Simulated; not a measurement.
**Molecular dynamics, with input and output: CH$_{8}$ClFOSi (part 1 of 3)**

CH$_{8}$ClFOSi, computed with RKS LDA/def2-SVP.

It belongs to a series of runs on one base structure; here: dynamics from the highest image of the converged band. Figures and captions count atoms from 1; the log counts them from 0 in places.

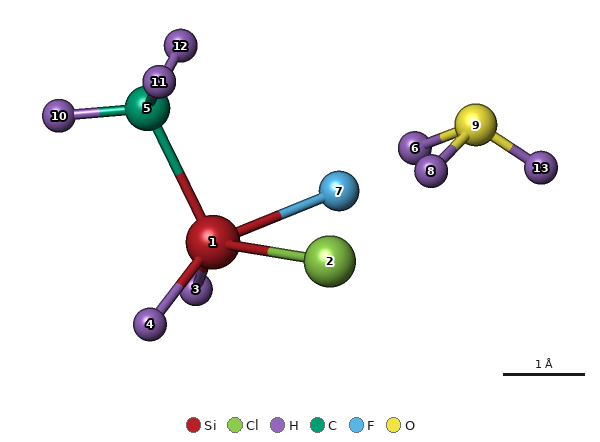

**Figure 1.** The structure as given in the input (ball-and-stick view, seen on its broad side; atoms are numbered from 1 in the order of the input).

**The input**
```yaml
crystal:
  periodic: [false, false, false]
  atoms:
    - { symbol: Si, position_ang: [-0.61226, -0.935112, 0.481133] }
    - { symbol: Cl, position_ang: [1.193408, 0.164914, 1.578906] }
    - { symbol: H, position_ang: [-0.935029, -2.255789, -0.188495] }
    - { symbol: H, position_ang: [-0.896865, -1.31346, 1.922614] }
    - { symbol: C, position_ang: [-1.772121, 0.451008, 0.03916] }
    - { symbol: H, position_ang: [1.384043, 0.148331, -1.073608] }
    - { symbol: F, position_ang: [0.524497, -0.736297, -0.946847] }
    - { symbol: H, position_ang: [1.9632, 0.869652, 0.179605] }
    - { symbol: O, position_ang: [2.173042, 0.92359, -0.881565] }
    - { symbol: H, position_ang: [-2.810205, 0.161962, 0.311391] }
    - { symbol: H, position_ang: [-1.509917, 1.362436, 0.616062] }
    - { symbol: H, position_ang: [-1.739052, 0.684233, -1.044732] }
    - { symbol: H, position_ang: [3.037256, 0.474535, -0.993721] }
basis:
  gaussian: { orbitals: def2-SVP }
hamiltonian:
  xc: lda
md:
  timestep: 0.5
  n_steps: 200
  ensemble: nve
  temperature: 300.0
  initial_velocities: maxwell_boltzmann
  seed: 2864
```

Command:
```bash
dft run input.yaml --threads 2 --pin off --max-ram 3072MiB --backend cpu --events-out ev --progress --plain --runs-dir out
```

**Log**
```
Engine: dft, aarch64-unknown-linux-gnu
Functional definition: SPW92
  exchange = slater_x
  correlation = pw_c
1304 factors; their error is unknown
mean field evaluation 1: about -26195.7984 eV, gradient 7.2e1 eV
mean field evaluation 2: about -26178.1131 eV, gradient 1.1e2 eV
mean field evaluation 4: about -26206.4385 eV, gradient 7.0e0 eV
mean field evaluation 8: about -26206.5363 eV, gradient 1.8e-1 eV
mean field evaluation 16: about -26206.4652 eV, gradient 1.7e-4 eV
mean field -26206.46518904 eV, -963.0698323170 hartree, gradient 3.7e-5 eV, S^2 0.000000; 0 other end points of the search recorded, 0 dependent functions left out
the calculation of the forces begins
reference -26206.46522353 eV, -963.0698335846 hartree; 31, 31 occupied and 87, 87 virtual orbitals, 1304 factors
md step     0: t =     0.00 fs  T =   300.0 K  F+E_penalty+E_count = -26206.46518904 eV  E_kin = 0.426558 eV  conserved = -26206.03863104 eV  (29 SCF iters)
these checks for a lower state are left out or cut short: starts, cluster_reference, orbital_swaps, neighbouring_geometries, increment
1304 factors; their error is unknown
mean field -26206.45855243 eV, -963.0695884261 hartree, gradient 2.1e-5 eV, S^2 0.000000; 0 other end points of the search recorded, 0 dependent functions left out
the calculation of the forces begins
reference -26206.45858694 eV, -963.0695896943 hartree; 31, 31 occupied and 87, 87 virtual orbitals, 1304 factors
md step     1: t =     0.50 fs  T =   295.4 K  F+E_penalty+E_count = -26206.45855243 eV  E_kin = 0.420032 eV  conserved = -26206.03852074 eV  (30 SCF iters)
[... from here on the SCF iterations and repeated set-up lines of each step are left out, up to the last step ...]
md step     2: t =     1.00 fs  T =   282.7 K  F+E_penalty+E_count = -26206.44021965 eV  E_kin = 0.401954 eV  conserved = -26206.03826569 eV  (30 SCF iters)
md step     3: t =     1.50 fs  T =   264.6 K  F+E_penalty+E_count = -26206.41414585 eV  E_kin = 0.376194 eV  conserved = -26206.03795154 eV  (30 SCF iters)
md step     4: t =     2.00 fs  T =   244.5 K  F+E_penalty+E_count = -26206.38526131 eV  E_kin = 0.347599 eV  conserved = -26206.03766214 eV  (30 SCF iters)
md step     5: t =     2.50 fs  T =   225.5 K  F+E_penalty+E_count = -26206.35813594 eV  E_kin = 0.320674 eV  conserved = -26206.03746152 eV  (31 SCF iters)
md step     6: t =     3.00 fs  T =   210.0 K  F+E_penalty+E_count = -26206.33595649 eV  E_kin = 0.298574 eV  conserved = -26206.03738271 eV  (30 SCF iters)
md step     7: t =     3.50 fs  T =   198.7 K  F+E_penalty+E_count = -26206.31998007 eV  E_kin = 0.282553 eV  conserved = -26206.03742699 eV  (30 SCF iters)
md step     8: t =     4.00 fs  T =   191.3 K  F+E_penalty+E_count = -26206.30950715 eV  E_kin = 0.271941 eV  conserved = -26206.03756586 eV  (30 SCF iters)
md step     9: t =     4.50 fs  T =   186.1 K  F+E_penalty+E_count = -26206.30235160 eV  E_kin = 0.264606 eV  conserved = -26206.03774549 eV  (30 SCF iters)
md step    10: t =     5.00 fs  T =   181.3 K  F+E_penalty+E_count = -26206.29571013 eV  E_kin = 0.257810 eV  conserved = -26206.03789968 eV  (30 SCF iters)
md step    11: t =     5.50 fs  T =   175.3 K  F+E_penalty+E_count = -26206.28721312 eV  E_kin = 0.249243 eV  conserved = -26206.03797037 eV  (31 SCF iters)
md step    12: t =     6.00 fs  T =   167.3 K  F+E_penalty+E_count = -26206.27582961 eV  E_kin = 0.237899 eV  conserved = -26206.03793016 eV  (31 SCF iters)
md step    13: t =     6.50 fs  T =   157.9 K  F+E_penalty+E_count = -26206.26228572 eV  E_kin = 0.224494 eV  conserved = -26206.03779175 eV  (31 SCF iters)
md step    14: t =     7.00 fs  T =   148.6 K  F+E_penalty+E_count = -26206.24883405 eV  E_kin = 0.211229 eV  conserved = -26206.03760545 eV  (31 SCF iters)
md step    15: t =     7.50 fs  T =   141.4 K  F+E_penalty+E_count = -26206.23846153 eV  E_kin = 0.201026 eV  conserved = -26206.03743591 eV  (30 SCF iters)
md step    16: t =     8.00 fs  T =   138.2 K  F+E_penalty+E_count = -26206.23385069 eV  E_kin = 0.196506 eV  conserved = -26206.03734517 eV  (31 SCF iters)
md step    17: t =     8.50 fs  T =   140.0 K  F+E_penalty+E_count = -26206.23641691 eV  E_kin = 0.199046 eV  conserved = -26206.03737131 eV  (30 SCF iters)
md step    18: t =     9.00 fs  T =   146.4 K  F+E_penalty+E_count = -26206.24573591 eV  E_kin = 0.208223 eV  conserved = -26206.03751242 eV  (30 SCF iters)
md step    19: t =     9.50 fs  T =   156.0 K  F+E_penalty+E_count = -26206.25959954 eV  E_kin = 0.221878 eV  conserved = -26206.03772193 eV  (29 SCF iters)
md step    20: t =    10.00 fs  T =   166.5 K  F+E_penalty+E_count = -26206.27473941 eV  E_kin = 0.236811 eV  conserved = -26206.03792870 eV  (30 SCF iters)
md step    21: t =    10.50 fs  T =   175.7 K  F+E_penalty+E_count = -26206.28791343 eV  E_kin = 0.249842 eV  conserved = -26206.03807123 eV  (31 SCF iters)
md step    22: t =    11.00 fs  T =   182.0 K  F+E_penalty+E_count = -26206.29684711 eV  E_kin = 0.258723 eV  conserved = -26206.03812367 eV  (31 SCF iters)
md step    23: t =    11.50 fs  T =   184.7 K  F+E_penalty+E_count = -26206.30064861 eV  E_kin = 0.262552 eV  conserved = -26206.03809708 eV  (30 SCF iters)
md step    24: t =    12.00 fs  T =   184.0 K  F+E_penalty+E_count = -26206.29966459 eV  E_kin = 0.261642 eV  conserved = -26206.03802283 eV  (30 SCF iters)
md step    25: t =    12.50 fs  T =   180.8 K  F+E_penalty+E_count = -26206.29502252 eV  E_kin = 0.257092 eV  conserved = -26206.03793098 eV  (30 SCF iters)
md step    26: t =    13.00 fs  T =   176.1 K  F+E_penalty+E_count = -26206.28817746 eV  E_kin = 0.250340 eV  conserved = -26206.03783699 eV  (30 SCF iters)
md step    27: t =    13.50 fs  T =   170.8 K  F+E_penalty+E_count = -26206.28066533 eV  E_kin = 0.242924 eV  conserved = -26206.03774178 eV  (30 SCF iters)
md step    28: t =    14.00 fs  T =   166.3 K  F+E_penalty+E_count = -26206.27406279 eV  E_kin = 0.236419 eV  conserved = -26206.03764422 eV  (31 SCF iters)
md step    29: t =    14.50 fs  T =   163.5 K  F+E_penalty+E_count = -26206.26996454 eV  E_kin = 0.232406 eV  conserved = -26206.03755860 eV  (29 SCF iters)
md step    30: t =    15.00 fs  T =   163.3 K  F+E_penalty+E_count = -26206.26972309 eV  E_kin = 0.232200 eV  conserved = -26206.03752324 eV  (30 SCF iters)
md step    31: t =    15.50 fs  T =   166.2 K  F+E_penalty+E_count = -26206.27385196 eV  E_kin = 0.236268 eV  conserved = -26206.03758361 eV  (30 SCF iters)
md step    32: t =    16.00 fs  T =   171.3 K  F+E_penalty+E_count = -26206.28135756 eV  E_kin = 0.243603 eV  conserved = -26206.03775483 eV  (30 SCF iters)
md step    33: t =    16.50 fs  T =   176.9 K  F+E_penalty+E_count = -26206.28955712 eV  E_kin = 0.251567 eV  conserved = -26206.03799058 eV  (31 SCF iters)
md step    34: t =    17.00 fs  T =   180.5 K  F+E_penalty+E_count = -26206.29482250 eV  E_kin = 0.256633 eV  conserved = -26206.03818916 eV  (31 SCF iters)
md step    35: t =    17.50 fs  T =   180.0 K  F+E_penalty+E_count = -26206.29413271 eV  E_kin = 0.255887 eV  conserved = -26206.03824586 eV  (29 SCF iters)
md step    36: t =    18.00 fs  T =   174.8 K  F+E_penalty+E_count = -26206.28669098 eV  E_kin = 0.248585 eV  conserved = -26206.03810617 eV  (29 SCF iters)
md step    37: t =    18.50 fs  T =   166.6 K  F+E_penalty+E_count = -26206.27472588 eV  E_kin = 0.236921 eV  conserved = -26206.03780519 eV  (30 SCF iters)
md step    38: t =    19.00 fs  T =   158.6 K  F+E_penalty+E_count = -26206.26292690 eV  E_kin = 0.225468 eV  conserved = -26206.03745843 eV  (30 SCF iters)
md step    39: t =    19.50 fs  T =   154.3 K  F+E_penalty+E_count = -26206.25666510 eV  E_kin = 0.219456 eV  conserved = -26206.03720904 eV  (29 SCF iters)
md step    40: t =    20.00 fs  T =   156.6 K  F+E_penalty+E_count = -26206.25979644 eV  E_kin = 0.222638 eV  conserved = -26206.03715875 eV  (29 SCF iters)
md step    41: t =    20.50 fs  T =   165.8 K  F+E_penalty+E_count = -26206.27309523 eV  E_kin = 0.235775 eV  conserved = -26206.03732070 eV  (29 SCF iters)
md step    42: t =    21.00 fs  T =   180.3 K  F+E_penalty+E_count = -26206.29402747 eV  E_kin = 0.256405 eV  conserved = -26206.03762289 eV  (30 SCF iters)
md step    43: t =    21.50 fs  T =   196.8 K  F+E_penalty+E_count = -26206.31783829 eV  E_kin = 0.279888 eV  conserved = -26206.03795020 eV  (30 SCF iters)
md step    44: t =    22.00 fs  T =   211.8 K  F+E_penalty+E_count = -26206.33933100 eV  E_kin = 0.301135 eV  conserved = -26206.03819604 eV  (30 SCF iters)
md step    45: t =    22.50 fs  T =   222.4 K  F+E_penalty+E_count = -26206.35456961 eV  E_kin = 0.316281 eV  conserved = -26206.03828899 eV  (29 SCF iters)
md step    46: t =    23.00 fs  T =   227.7 K  F+E_penalty+E_count = -26206.36200103 eV  E_kin = 0.323787 eV  conserved = -26206.03821395 eV  (30 SCF iters)
md step    47: t =    23.50 fs  T =   228.4 K  F+E_penalty+E_count = -26206.36273238 eV  E_kin = 0.324725 eV  conserved = -26206.03800763 eV  (28 SCF iters)
md step    48: t =    24.00 fs  T =   226.6 K  F+E_penalty+E_count = -26206.35995331 eV  E_kin = 0.322203 eV  conserved = -26206.03775056 eV  (29 SCF iters)
md step    49: t =    24.50 fs  T =   225.2 K  F+E_penalty+E_count = -26206.35767080 eV  E_kin = 0.320132 eV  conserved = -26206.03753880 eV  (29 SCF iters)
md step    50: t =    25.00 fs  T =   226.3 K  F+E_penalty+E_count = -26206.35921012 eV  E_kin = 0.321767 eV  conserved = -26206.03744334 eV  (29 SCF iters)
md step    51: t =    25.50 fs  T =   231.1 K  F+E_penalty+E_count = -26206.36610120 eV  E_kin = 0.328620 eV  conserved = -26206.03748084 eV  (29 SCF iters)
md step    52: t =    26.00 fs  T =   239.2 K  F+E_penalty+E_count = -26206.37779512 eV  E_kin = 0.340179 eV  conserved = -26206.03761632 eV  (28 SCF iters)
md step    53: t =    26.50 fs  T =   249.2 K  F+E_penalty+E_count = -26206.39218321 eV  E_kin = 0.354392 eV  conserved = -26206.03779150 eV  (30 SCF iters)
md step    54: t =    27.00 fs  T =   259.2 K  F+E_penalty+E_count = -26206.40649877 eV  E_kin = 0.368544 eV  conserved = -26206.03795484 eV  (29 SCF iters)
md step    55: t =    27.50 fs  T =   267.3 K  F+E_penalty+E_count = -26206.41814894 eV  E_kin = 0.380077 eV  conserved = -26206.03807221 eV  (29 SCF iters)
md step    56: t =    28.00 fs  T =   272.3 K  F+E_penalty+E_count = -26206.42528480 eV  E_kin = 0.387162 eV  conserved = -26206.03812293 eV  (29 SCF iters)
md step    57: t =    28.50 fs  T =   273.6 K  F+E_penalty+E_count = -26206.42714694 eV  E_kin = 0.389053 eV  conserved = -26206.03809409 eV  (29 SCF iters)
md step    58: t =    29.00 fs  T =   271.7 K  F+E_penalty+E_count = -26206.42425309 eV  E_kin = 0.386268 eV  conserved = -26206.03798535 eV  (29 SCF iters)
md step    59: t =    29.50 fs  T =   267.6 K  F+E_penalty+E_count = -26206.41836635 eV  E_kin = 0.380546 eV  conserved = -26206.03782003 eV  (29 SCF iters)
md step    60: t =    30.00 fs  T =   263.4 K  F+E_penalty+E_count = -26206.41209751 eV  E_kin = 0.374448 eV  conserved = -26206.03764906 eV  (29 SCF iters)
md step    61: t =    30.50 fs  T =   260.6 K  F+E_penalty+E_count = -26206.40810768 eV  E_kin = 0.370573 eV  conserved = -26206.03753467 eV  (30 SCF iters)
md step    62: t =    31.00 fs  T =   260.7 K  F+E_penalty+E_count = -26206.40817136 eV  E_kin = 0.370655 eV  conserved = -26206.03751681 eV  (30 SCF iters)
md step    63: t =    31.50 fs  T =   263.7 K  F+E_penalty+E_count = -26206.41259335 eV  E_kin = 0.375008 eV  conserved = -26206.03758569 eV  (30 SCF iters)
md step    64: t =    32.00 fs  T =   269.1 K  F+E_penalty+E_count = -26206.42035551 eV  E_kin = 0.382665 eV  conserved = -26206.03769056 eV  (30 SCF iters)
md step    65: t =    32.50 fs  T =   275.8 K  F+E_penalty+E_count = -26206.42987088 eV  E_kin = 0.392094 eV  conserved = -26206.03777656 eV  (30 SCF iters)
md step    66: t =    33.00 fs  T =   282.7 K  F+E_penalty+E_count = -26206.43978259 eV  E_kin = 0.401958 eV  conserved = -26206.03782436 eV  (30 SCF iters)
md step    67: t =    33.50 fs  T =   289.3 K  F+E_penalty+E_count = -26206.44926269 eV  E_kin = 0.411411 eV  conserved = -26206.03785164 eV  (30 SCF iters)
md step    68: t =    34.00 fs  T =   295.3 K  F+E_penalty+E_count = -26206.45778921 eV  E_kin = 0.419911 eV  conserved = -26206.03787854 eV  (30 SCF iters)
md step    69: t =    34.50 fs  T =   300.3 K  F+E_penalty+E_count = -26206.46487229 eV  E_kin = 0.426972 eV  conserved = -26206.03790053 eV  (30 SCF iters)
md step    70: t =    35.00 fs  T =   304.0 K  F+E_penalty+E_count = -26206.47014691 eV  E_kin = 0.432258 eV  conserved = -26206.03788865 eV  (31 SCF iters)
md step    71: t =    35.50 fs  T =   306.6 K  F+E_penalty+E_count = -26206.47379835 eV  E_kin = 0.435978 eV  conserved = -26206.03782075 eV  (31 SCF iters)
md step    72: t =    36.00 fs  T =   308.9 K  F+E_penalty+E_count = -26206.47688801 eV  E_kin = 0.439183 eV  conserved = -26206.03770518 eV  (31 SCF iters)
md step    73: t =    36.50 fs  T =   312.0 K  F+E_penalty+E_count = -26206.48121972 eV  E_kin = 0.443638 eV  conserved = -26206.03758155 eV  (30 SCF iters)
md step    74: t =    37.00 fs  T =   317.3 K  F+E_penalty+E_count = -26206.48872877 eV  E_kin = 0.451227 eV  conserved = -26206.03750164 eV  (31 SCF iters)
md step    75: t =    37.50 fs  T =   325.7 K  F+E_penalty+E_count = -26206.50067016 eV  E_kin = 0.463162 eV  conserved = -26206.03750849 eV  (28 SCF iters)
md step    76: t =    38.00 fs  T =   337.1 K  F+E_penalty+E_count = -26206.51694633 eV  E_kin = 0.479328 eV  conserved = -26206.03761874 eV  (29 SCF iters)
md step    77: t =    38.50 fs  T =   350.3 K  F+E_penalty+E_count = -26206.53583872 eV  E_kin = 0.498022 eV  conserved = -26206.03781633 eV  (29 SCF iters)
md step    78: t =    39.00 fs  T =   363.1 K  F+E_penalty+E_count = -26206.55426618 eV  E_kin = 0.516214 eV  conserved = -26206.03805194 eV  (30 SCF iters)
md step    79: t =    39.50 fs  T =   373.0 K  F+E_penalty+E_count = -26206.56857185 eV  E_kin = 0.530320 eV  conserved = -26206.03825167 eV  (28 SCF iters)
md step    80: t =    40.00 fs  T =   377.9 K  F+E_penalty+E_count = -26206.57568715 eV  E_kin = 0.537350 eV  conserved = -26206.03833718 eV  (29 SCF iters)
md step    81: t =    40.50 fs  T =   377.0 K  F+E_penalty+E_count = -26206.57433791 eV  E_kin = 0.536079 eV  conserved = -26206.03825876 eV  (30 SCF iters)
md step    82: t =    41.00 fs  T =   371.2 K  F+E_penalty+E_count = -26206.56578925 eV  E_kin = 0.527761 eV  conserved = -26206.03802875 eV  (31 SCF iters)
md step    83: t =    41.50 fs  T =   362.8 K  F+E_penalty+E_count = -26206.55363961 eV  E_kin = 0.515911 eV  conserved = -26206.03772871 eV  (29 SCF iters)
md step    84: t =    42.00 fs  T =   355.2 K  F+E_penalty+E_count = -26206.54254041 eV  E_kin = 0.505057 eV  conserved = -26206.03748336 eV  (30 SCF iters)
md step    85: t =    42.50 fs  T =   350.9 K  F+E_penalty+E_count = -26206.53630264 eV  E_kin = 0.498908 eV  conserved = -26206.03739429 eV  (29 SCF iters)
md step    86: t =    43.00 fs  T =   350.9 K  F+E_penalty+E_count = -26206.53635245 eV  E_kin = 0.498868 eV  conserved = -26206.03748495 eV  (29 SCF iters)
md step    87: t =    43.50 fs  T =   354.2 K  F+E_penalty+E_count = -26206.54136164 eV  E_kin = 0.503669 eV  conserved = -26206.03769252 eV  (29 SCF iters)
md step    88: t =    44.00 fs  T =   358.9 K  F+E_penalty+E_count = -26206.54817363 eV  E_kin = 0.510261 eV  conserved = -26206.03791251 eV  (28 SCF iters)
md step    89: t =    44.50 fs  T =   362.4 K  F+E_penalty+E_count = -26206.55338831 eV  E_kin = 0.515333 eV  conserved = -26206.03805511 eV  (30 SCF iters)
md step    90: t =    45.00 fs  T =   363.4 K  F+E_penalty+E_count = -26206.55475436 eV  E_kin = 0.516675 eV  conserved = -26206.03807941 eV  (30 SCF iters)
md step    91: t =    45.50 fs  T =   361.4 K  F+E_penalty+E_count = -26206.55183917 eV  E_kin = 0.513846 eV  conserved = -26206.03799348 eV  (30 SCF iters)
md step    92: t =    46.00 fs  T =   357.3 K  F+E_penalty+E_count = -26206.54593163 eV  E_kin = 0.508092 eV  conserved = -26206.03783927 eV  (30 SCF iters)
md step    93: t =    46.50 fs  T =   352.9 K  F+E_penalty+E_count = -26206.53941388 eV  E_kin = 0.501744 eV  conserved = -26206.03767018 eV  (30 SCF iters)
md step    94: t =    47.00 fs  T =   349.8 K  F+E_penalty+E_count = -26206.53491847 eV  E_kin = 0.497382 eV  conserved = -26206.03753689 eV  (30 SCF iters)
md step    95: t =    47.50 fs  T =   349.6 K  F+E_penalty+E_count = -26206.53452113 eV  E_kin = 0.497045 eV  conserved = -26206.03747585 eV  (29 SCF iters)
md step    96: t =    48.00 fs  T =   352.8 K  F+E_penalty+E_count = -26206.53915650 eV  E_kin = 0.501654 eV  conserved = -26206.03750288 eV  (30 SCF iters)
md step    97: t =    48.50 fs  T =   359.2 K  F+E_penalty+E_count = -26206.54837476 eV  E_kin = 0.510766 eV  conserved = -26206.03760849 eV  (29 SCF iters)
md step    98: t =    49.00 fs  T =   367.6 K  F+E_penalty+E_count = -26206.56049927 eV  E_kin = 0.522739 eV  conserved = -26206.03775989 eV  (27 SCF iters)
md step    99: t =    49.50 fs  T =   376.4 K  F+E_penalty+E_count = -26206.57315083 eV  E_kin = 0.535241 eV  conserved = -26206.03790982 eV  (29 SCF iters)
md step   100: t =    50.00 fs  T =   384.0 K  F+E_penalty+E_count = -26206.58398689 eV  E_kin = 0.545972 eV  conserved = -26206.03801476 eV  (30 SCF iters)
md step   101: t =    50.50 fs  T =   389.2 K  F+E_penalty+E_count = -26206.59138301 eV  E_kin = 0.553332 eV  conserved = -26206.03805141 eV  (30 SCF iters)
md step   102: t =    51.00 fs  T =   391.6 K  F+E_penalty+E_count = -26206.59478472 eV  E_kin = 0.556759 eV  conserved = -26206.03802565 eV  (30 SCF iters)
md step   103: t =    51.50 fs  T =   391.5 K  F+E_penalty+E_count = -26206.59461449 eV  E_kin = 0.556652 eV  conserved = -26206.03796257 eV  (30 SCF iters)
md step   104: t =    52.00 fs  T =   389.6 K  F+E_penalty+E_count = -26206.59188908 eV  E_kin = 0.554003 eV  conserved = -26206.03788577 eV  (30 SCF iters)
md step   105: t =    52.50 fs  T =   386.8 K  F+E_penalty+E_count = -26206.58784345 eV  E_kin = 0.550036 eV  conserved = -26206.03780749 eV  (30 SCF iters)
```

Run time: the LDA/def2-SVP dynamics run behind this (13 atoms in its input) took 4.3 min of wall time on 2 threads of Arm Neoverse V2, with a peak memory of 0.15 GiB. The host was shared, and the program was a development build.
